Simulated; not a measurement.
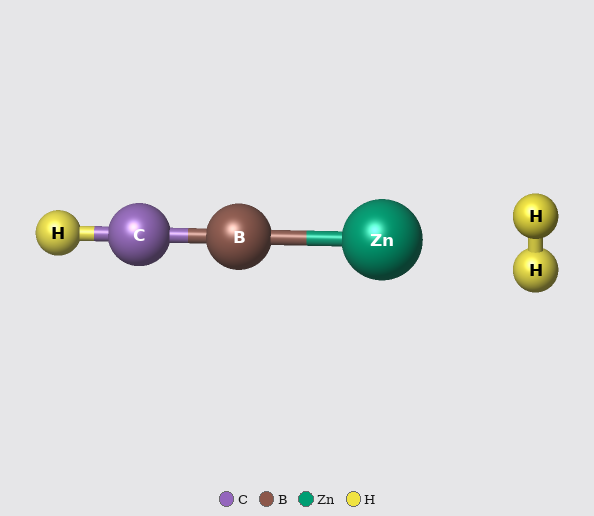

The computed structure is the end point of a PBE0-D4/def2-TZVP optimisation. No frequency run is at hand to confirm it as a minimum. Properties computed with RKS PBE0-D4/def2-TZVPP.

What is the HOMO energy (Kohn–Sham orbital)?

Answer. −5.36 eV.

Give the LUMO energy (Kohn–Sham orbital) at this level.

Answer. −2.20 eV.

A run of the PBE0-D4/def2-TZVPP calculation behind this (6 atoms in its input) took 2.4 s (wall time) on 2 threads of Arm Neoverse V2. The host was shared with other jobs. The program was a development build.
